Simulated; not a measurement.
```xyz
6
Lattice="-2.6861 0.0000 -0.0263 -1.3430 2.3265 -0.0161 -0.1222 0.0149 -12.4285" Properties=species:S:1:pos:R:3 pbc="T T T"
Cu   -2.6716    1.5691   -1.3131
Cu   -1.4766    0.8123  -11.0789
Si   -2.7349    0.0607   -6.1952
O    -2.7259    1.6105   -7.1072
O    -1.4008    0.8373   -5.2731
O    -2.8066    0.0350  -12.4153
```

Space group P1; a cell that goes back to a database of computed crystals (as listed there, or changed since), not necessarily the ambient phase; started from the Sn2GeTe3-164 prototype, which need not be the ambient phase; changed on purpose from its base cell (shaken); computed without spin polarisation.

Computed with DFT, PBEsol, plane waves, PAW.

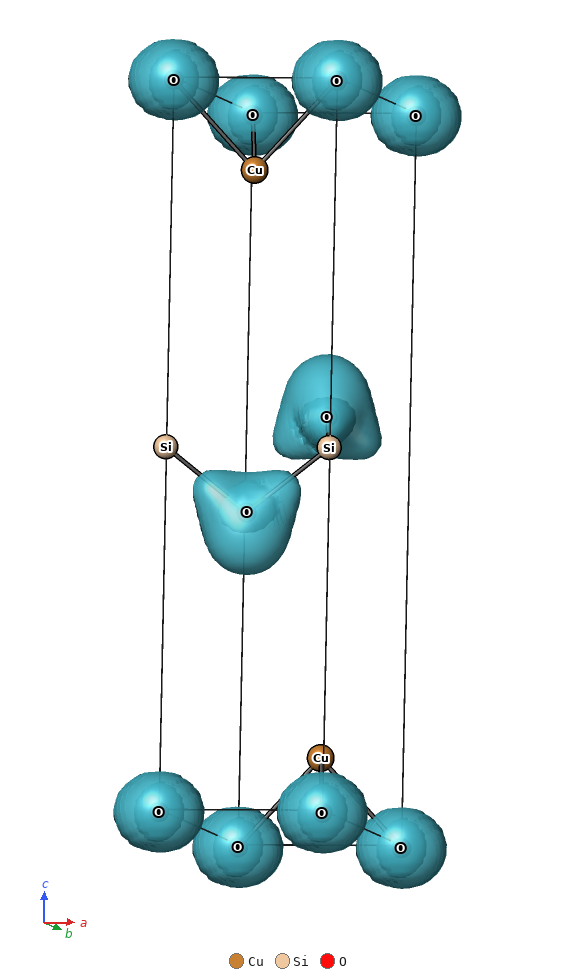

Cu2SiO3. Isosurface of the ELF at 0.75 (cyan), seen at an oblique angle. Core shells and regions of very low density are left out. Sticks mark near contacts.

In a PAW calculation such maps are meaningful between the atoms, not at the nuclei.

Identify the bonds, lone pairs and shells in this picture.

Answer. At this value the surface marks out two regions on O in which the atom's valence shell and bonds are merged and one region wrapped around O (its valence shell), counted in one cell of 6 atoms. Any copies at cell faces, edges or corners count once. Along the contacts the grid gives the following. Si–O (1.80 Å): the ELF peaks at about 0.85 between the atoms. Cu–O (2.04 Å): the ELF peaks at about 0.80 in the valence shell of O, 0.6 Å from its nucleus, and is about 0.15 at the midpoint; no shared electron pair shows on this line.

The PBEsol relaxation behind this (6 atoms in its input) needed 2.8 min of wall time on 2 threads of Arm Neoverse V1, with a peak memory of 0.47 GiB. Launch command: `dft run input.yaml --threads 2 --pin off --max-ram 2211MiB --backend cpu --events-out ev --progress --plain --runs-dir out`. The host was shared with other jobs. The program was a development build.
